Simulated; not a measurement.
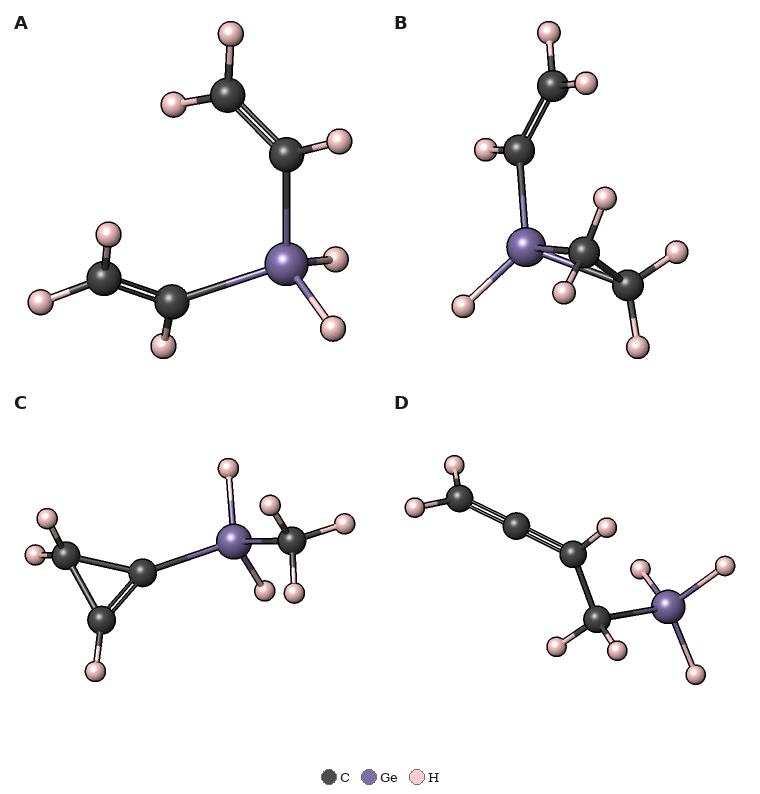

Simulated data, not a measurement (program: the program).

Which panel belongs to which SMILES?
(1) [CH3][GeH2][C]1=CC1
(2) C=[CH][GeH]1[CH2][CH2]1
(3) C=C=C[CH2][GeH3]
(4) C=[CH][GeH2][CH]=C

Answer. A is (4), B is (2), C is (1), D is (3).

Timing: 4 timed runs behind this (inputs of 13 atoms) took 17 to 46 s of wall time each, on 2 to 4 threads of AMD EPYC 7R13 or Intel Xeon Platinum 8375C. The hosts were shared, and the program was a development build.
